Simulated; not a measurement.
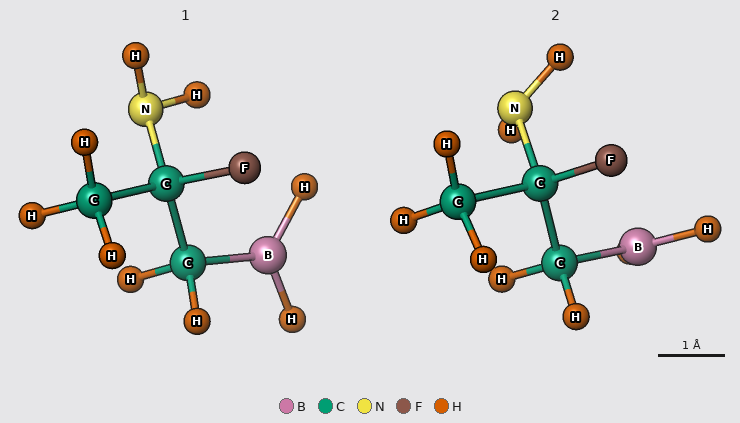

Two geometries of C3H9BFN, drawn at one scale. One is the start of a relaxation, the other its converged end. The picture is a ball-and-stick view, seen from a free direction.

All numbers below come from RKS B3LYP/cc-pVDZ. (no spin polarisation; force threshold 0.015 eV/Å; at most 40 steps)

Which geometry has the lower energy?

Answer. Structure 1 is the relaxed one. The run was meant to prepare an end point of a later path (torsion) calculation, from a guessed geometry; whether the relaxed structure still is that end point isn't judged here. Over 19 accepted moves (23 points after the start) the energy falls by 22.1 kcal/mol. The largest force component goes from 5 to 0.0055 eV/Å. The line search rejected the trial steps at points 10, 14, 18, 20 of the run, counted from 0. An H atom moves most after the best rigid fit: 1.26 Å. Largest moves by element: H 1.26 Å, F 0.15 Å, B 0.13 Å, C 0.11 Å, N 0.04 Å. Near-neighbour distances that change, for instance: C–H 1.195 → 1.100 Å, B–H 1.131 → 1.207 Å, C–F 1.373 → 1.445 Å, C–C 1.594 → 1.523 Å. Among the angles between lasting bonds that change: C–B–H 115.1° → 122.9°, C–C–H 102.9° → 110.2°, H–C–H 110.9° → 104.2°. Among other motions, groups turn about B–C by about 70°, C–N by about 65°.

The B3LYP/cc-pVDZ relaxation behind this (15 atoms in its input) needed 1.9 min of wall time on 2 threads of Arm Neoverse V1, with a peak memory of 0.34 GiB. The command was `dft run input.yaml --threads 2 --pin off --max-ram 3072MiB --backend cpu --events-out ev --progress --plain --runs-dir out`. The host was shared with other jobs. The program was a development build.
